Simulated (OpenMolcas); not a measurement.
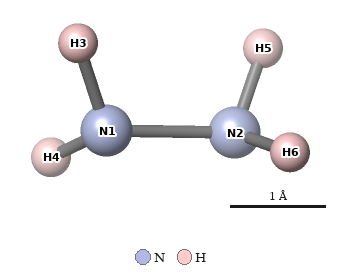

*The structure as given in the input (ball-and-stick view, seen at a tilt; atoms are numbered from 1 in the order of the input).*

Bond lengths as drawn: H–N 1.01 Å and N–N 1.42 Å.

## Run report: N2H4, excited-state calculation (part 1 of 2)

N2H4, SMILES NN, computed with MC-PDFT (tBLYP)/ANO-XS-VDZP, DKH2 (OpenMolcas 26.06).

The geometry comes from this level: PBE0-D4/def2-TZVP.

The input:
```
>>> EXPORT MOLCAS_PRINT=2

&GATEWAY
 COORD
 6
 bohr
 N     -0.25530200    -1.32602082     0.37019735
 N      0.84527450     1.10322211     0.16988638
 H     -2.03372326    -1.39386199    -0.34109557
 H      0.82902285    -2.55528767    -0.60981462
 H      0.19634254     2.08758045    -1.34113863
 H      0.41857434     2.08417894     1.75196509
 BASIS = ANO-XS-VDZP
 GROUP = NoSym

&SEWARD
 RELATIVISTIC = R02E00
 GRIDINPUT
 Grid=UltraFine
 End of Grid

&RASSCF
 FILEORB = $CurrDir/step2.RasOrb
 SPIN = 1
 NACTEL = 2 0 0
 INACTIVE = 8
 RAS2 = 2
 CIROOT = 3 3 1
 ORBLISTING = Nothing
 ORBAPPEAR = Compact
 XMSI

&MCPDFT
 KSDFT = T:BLYP
 MSPDFT
```

Launch command:
```bash
export MOLCAS_MEM=1860
pymolcas step12.inp > step12.log
```

What the program printed:
```
--- Start Module: gateway ---

                                              &GATEWAY

                       available to each process: 1.9 GB of memory, 1 thread

++    Symmetry information:
      ---------------------

                    Character Table for C1

                             E
                    a        1  x, y, xy, Rz, z, xz, Ry, yz, Rx, I
--

++    Basis set information:
      ----------------------

      Basis set label: N.ANO-XS...3S2P1D.

      Electronic valence basis set:
      ------------------
      Associated Effective Charge   7.000000 au
      Associated Actual Charge      7.000000 au
      Nuclear Model: Finite nucleus - Gaussian distribution
        Gaussian exponent, Xi/bohr**(-2):  6.28656E+08

      Shell  nPrim  nBasis  Cartesian Spherical Contaminant
         s       8       3        X
         p       4       2        X
         d       1       1                 X

      Basis set label: H.ANO-XS...2S1P.

      Electronic valence basis set:
      ------------------
      Associated Effective Charge   1.000000 au
      Associated Actual Charge      1.000000 au
      Nuclear Model: Finite nucleus - Gaussian distribution
        Gaussian exponent, Xi/bohr**(-2):  2.12482E+09

      Shell  nPrim  nBasis  Cartesian Spherical Contaminant
         s       4       2        X
         p       1       1        X
--

++    Molecular structure info:
      -------------------------

                    ************************************************
                    **** Cartesian Coordinates / bohr, angstrom ****
                    ************************************************

     Center  Label                x              y              z                     x              y              z
        1      N1              -0.255302      -1.326021       0.370197             -0.135100      -0.701700       0.195900
        2      N2               0.845275       1.103222       0.169886              0.447300       0.583800       0.089900
        3      H3              -2.033723      -1.393862      -0.341096             -1.076200      -0.737600      -0.180500
        4      H4               0.829023      -2.555288      -0.609815              0.438700      -1.352200      -0.322700
        5      H5               0.196343       2.087580      -1.341139              0.103900       1.104700      -0.709700
        6      H6               0.418574       2.084179       1.751965              0.221500       1.102900       0.927100

                    ***************************************
                    *    InterNuclear Distances / bohr    *
                    ***************************************

               1 N1            2 N2            3 H3            4 H4            5 H5            6 H6
    1 N1       0.000000
    2 N2       2.674437        0.000000
    3 H3       1.916591        3.845148        0.000000
    4 H4       1.909786        3.740707        3.101038        0.000000
    5 H5       3.845169        1.916578        4.253671        4.742504        0.000000
    6 H6       3.740702        1.909796        4.742514        5.222176        3.101079        0.000000

                    *******************************************
                    *    InterNuclear Distances / angstrom    *
                    *******************************************

               1 N1            2 N2            3 H3            4 H4            5 H5            6 H6
    1 N1       0.000000
    2 N2       1.415251        0.000000
    3 H3       1.014216        2.034764        0.000000
    4 H4       1.010615        1.979497        1.640998        0.000000
    5 H5       2.034776        1.014209        2.250946        2.509625        0.000000
    6 H6       1.979494        1.010621        2.509630        2.763457        1.641020        0.000000

                    **************************************
                    *    Valence Bond Angles / degree    *
                    **************************************
                          Atom centers                 Phi
                      2 N2       1 N1       3 H3       112.72
                      2 N2       1 N1       4 H4       108.21
                      3 H3       1 N1       4 H4       108.28
                      1 N1       2 N2       5 H5       112.72
                      1 N1       2 N2       6 H6       108.21
                      5 H5       2 N2       6 H6       108.28

           ***************************************************************
           *              Valence Dihedral Angles / degree               *
           ***************************************************************
                    Atom centers                       Phi1     Phi2     Theta
           3 H3       1 N1       2 N2       5 H5        112.72   112.72   -29.88
           3 H3       1 N1       2 N2       6 H6        112.72   108.21    89.84
           4 H4       1 N1       2 N2       5 H5        108.21   112.72    89.84
           4 H4       1 N1       2 N2       6 H6        108.21   108.21  -150.44
--

            Nuclear Potential Energy             41.83371101 au

--- Stop Module: gateway /rc=_RC_ALL_IS_WELL_ ---

--- Start Module: seward ---

                                              &SEWARD

                       available to each process: 1.9 GB of memory, 1 thread

               SEWARD will generate:
                  Multipole Moment integrals up to order  2
                  Kinetic Energy integrals
                  Nuclear Attraction integrals (finite nuclei - Gaussian type)
                  One-Electron Hamiltonian integrals
                  Velocity integrals
                  Relativistic Douglas-Kroll-Hess integrals:
                    - Parametrization         : EXP
                    - DKH order of Hamiltonian: 2
                    - DKH order of Properties : 0
                         - multipole moment operators
                         - electric potential operators
                         - contact operators
                  Orbital angular momentum around (  0.2393  -0.0904   0.2191 )
                  Velocity quadrupole around (  0.2393  -0.0904   0.2191 )
                  Two-Electron Repulsion integrals

                   Integrals are discarded if absolute value <: 1.00E-14
                   Integral cutoff threshold is set to       <: 1.00E-16

            Nuclear Potential Energy             41.83371101 au

      Basis set specifications :
      Symmetry species         a
      Basis functions           48

--- Stop Module: seward /rc=_RC_ALL_IS_WELL_ ---

--- Start Module: rasscf ---

                                              &RASSCF

                       available to each process: 1.9 GB of memory, 1 thread

      Header of the ONEINT file:
      --------------------------

      OrdInt status: non-squared

      Cartesian coordinates in angstrom:
      -----------------------------------------------------
      No.  Label        X            Y            Z
      -----------------------------------------------------
       1   N1        -0.13510000  -0.70170000   0.19590000
       2   N2         0.44730000   0.58380000   0.08990000
       3   H3        -1.07620000  -0.73760000  -0.18050000
       4   H4         0.43870000  -1.35220000  -0.32270000
       5   H5         0.10390000   1.10470000  -0.70970000
       6   H6         0.22150000   1.10290000   0.92710000
      -----------------------------------------------------
      Nuclear repulsion energy =   41.83371101

++    Wave function specifications:
      -----------------------------

      Number of closed shell electrons          16
      Number of electrons in active shells       2
      Max number of holes in RAS1 space          0
      Max nr of electrons in RAS3 space          0
      Number of inactive orbitals                8
      Number of active orbitals                  2
      Number of secondary orbitals              38
      Spin quantum number                      0.0
      State symmetry                             1
--

++    Orbital specifications:
      -----------------------

      Symmetry species                           1
                                                 a
      Frozen orbitals                            0
      Inactive orbitals                          8
      Active orbitals                            2
      RAS1 orbitals                              0
      RAS2 orbitals                              2
      RAS3 orbitals                              0
      Secondary orbitals                        38
      Deleted orbitals                           0
      Number of basis functions                 48
--

++    CI expansion specifications:
      ----------------------------

      Number of CSFs                             3
      Number of spin combinations                3
      Number of determinants                     4
      Number of root(s) required                 3
      Root chosen for geometry opt.              3
      CI roots used                              1     2     3
      weights                                0.333 0.333 0.333
      highest root included in the CI            3
      max. size of the explicit Hamiltonian      3
--

++    Optimization specifications:
      ----------------------------

      RASSCF algorithm: Conventional
      Maximum number of macro iterations       200
      Maximum number of SX iterations          100
      Threshold for RASSCF energy            1.000E-08
      Threshold for max MO rotation          1.000E-01
      Threshold for max BLB element          1.000E-04
      Level shift parameter                  5.000E-01
      Make Quasi-Newton update
--

      The MO-coefficients are taken from the file:
      step2.RasOrb
      Title: RASSCF average (pseudo-natural) orbitals

      Total molecular charge    0.00

      ************************************************************************************************************************
      *                                            Wave function control section                                             *
      ************************************************************************************************************************

                                         RASSCF iterations: Energy and convergence statistics
                                         ----------------------------------------------------

          iter iter root      energy       change     param      element    value   shift minimum  type update hh:mm:ss
 Nr of preliminary CI iterations:   1
        1   1    3    0  -110.88370713    0.00E+00  -1.99E-06    8  12 1  3.84E-06   0.25   0.00    SX    NO    0:00:00
        2   1    2    0  -110.88370713   -4.53E-11  -1.08E-06    8  12 1  2.08E-06   0.25   0.00    SX    NO    0:00:00
        3   1    2    0  -110.88370713   -1.21E-11   6.73E-07    8  12 1  1.19E-06   0.25   0.00    SX    NO    0:00:00
        4   1    2    0  -110.88370713   -4.14E-12   5.71E-07    8  12 1  6.57E-07   0.25   0.00    SX    NO    0:00:00
      Convergence after  4 iterations
        5   1    2    0  -110.88370713   -2.13E-12   5.71E-07   10  14 1  3.84E-07   0.25   0.00    SX    NO    0:00:00

 =======================================================================

           Do_Rotate.txt is found in scratch directory.
           Following properties are for XMS intermediate states.

 =======================================================================

      ************************************************************************************************************************
                                                      Wave function printout:
                       occupation of active orbitals, and spin coupling of open shells (u,d: Spin up or down)
      ************************************************************************************************************************

      Note: transformation to natural orbitals
      has been made, which may change the order of the CSFs.

      printout of CI-coefficients larger than  0.05 for root  1
      energy=    -111.213650
      conf/sym  11     Coeff  Weight
             1  20   0.95903 0.91974
             2  ud  -0.28033 0.07858

      printout of CI-coefficients larger than  0.05 for root  2
      energy=    -110.935826
      conf/sym  11     Coeff  Weight
             1  20   0.28033 0.07858
             2  ud   0.91806 0.84283
             3  02  -0.28033 0.07858

      printout of CI-coefficients larger than  0.05 for root  3
      energy=    -110.501645
      conf/sym  11     Coeff  Weight
             2  ud   0.28033 0.07858
             3  02   0.95903 0.91974

      Natural orbitals and occupation numbers for root  1
      sym 1:   2.000000  -0.000000

      Natural orbitals and occupation numbers for root  2
      sym 1:   1.000000   1.000000

      Natural orbitals and occupation numbers for root  3
      sym 1:  -0.000000   2.000000

      ************************************************************************************************************************
      *                                                    Final results                                                     *
      ************************************************************************************************************************

++    Final optimization conditions:
      ------------------------------

      Average CI energy                            -110.88370713
      RASSCF energy for state  3                   -110.50164521
      Super-CI energy                                -0.00000000
      RASSCF energy change                           -0.00000000
      Max change in MO coefficients              -9.579E-07
      Max non-diagonal density matrix element     5.714E-07
      Maximum BLB matrix element                  3.837E-07
      (orbital pair  10,  14 in symmetry   1)
      Norm of electronic gradient            3.176E-01
--

      Final state energy(ies):
      ------------------------

::    RASSCF root number  1 Total energy:   -111.21365025
::    RASSCF root number  2 Total energy:   -110.93582595
::    RASSCF root number  3 Total energy:   -110.50164521
      Von Neumann Entropy (Root   1) =  0.00000

      Mulliken population analysis for root number:  1
      -----------------------------------------------

++    Molecular charges:
      ------------------

      Mulliken charges per centre
      ---------------------------

                N1      N2      H3      H4      H5      H6
      Total    7.5237  7.6862  0.7103  0.7093  0.6881  0.6825

      N-E     -0.5237 -0.6862  0.2897  0.2907  0.3119  0.3175

      Total electronic charge=   18.000000

      Total            charge=   -0.000000
--

      Expectation values of various properties for root number:  1
      -----------------------------------------------------------
```

Cost: the OpenMolcas run behind this (6 atoms in its input) needed 4.5 s of wall time on one thread of Intel Xeon 6975P-C (Granite Rapids). The host was shared with other jobs.
